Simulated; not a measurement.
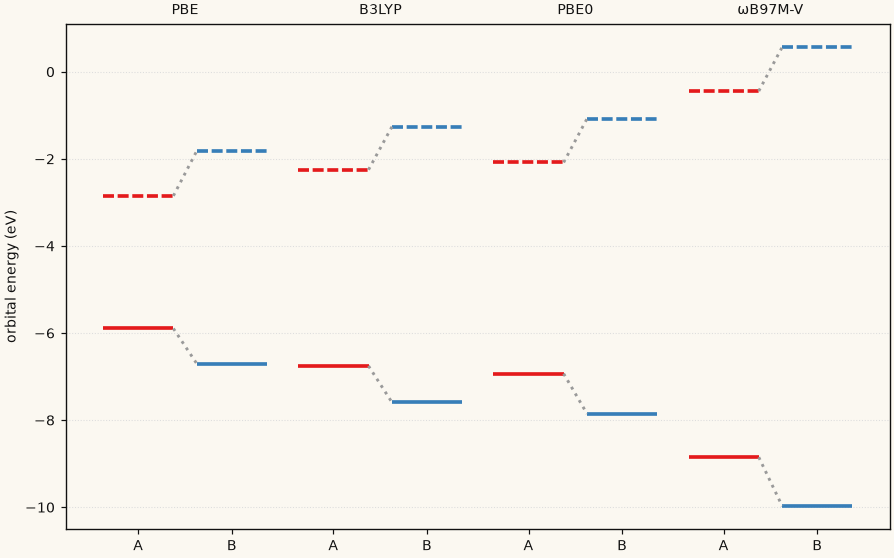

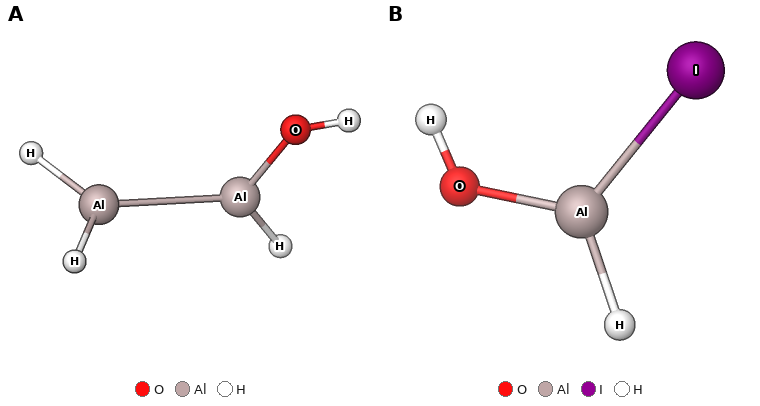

One change: A, Al₂H₄O (SMILES [OH][AlH][AlH2]), becomes B, AlH₂OI (SMILES [OH][AlH][I]). AlH₂ on Al is replaced by I. HOMO (solid) and LUMO (dashed) computed in def2-TZVPP at PBE0-D4/def2-TZVP geometries, both minima by their frequencies, gas phase. Empty levels above zero depend strongly on the basis.

### What does the change do to HOMO and LUMO?

PBE: the HOMO falls by 0.81 eV, the LUMO rises by 1.03 eV, and the separation goes from 3.05 to 4.89 eV. B3LYP: the HOMO falls by 0.84 eV, the LUMO rises by 0.99 eV, and the separation goes from 4.50 to 6.33 eV. PBE0: the HOMO falls by 0.92 eV, the LUMO rises by 1.01 eV, and the separation goes from 4.85 to 6.78 eV. ωB97M-V: the HOMO falls by 1.12 eV, the LUMO rises by 1.01 eV, and the separation goes from 8.41 to 10.54 eV.

### Do the functionals agree on the effect?

They agree on the direction for both levels; the HOMO shift lies between −1.12 and −0.81 eV and the LUMO shift between 0.99 and 1.03 eV, while the separations themselves differ by up to 5.7 eV between functionals.

Caveats: core potentials past krypton; spin-orbit coupling is left out, and with I it can shift these values.
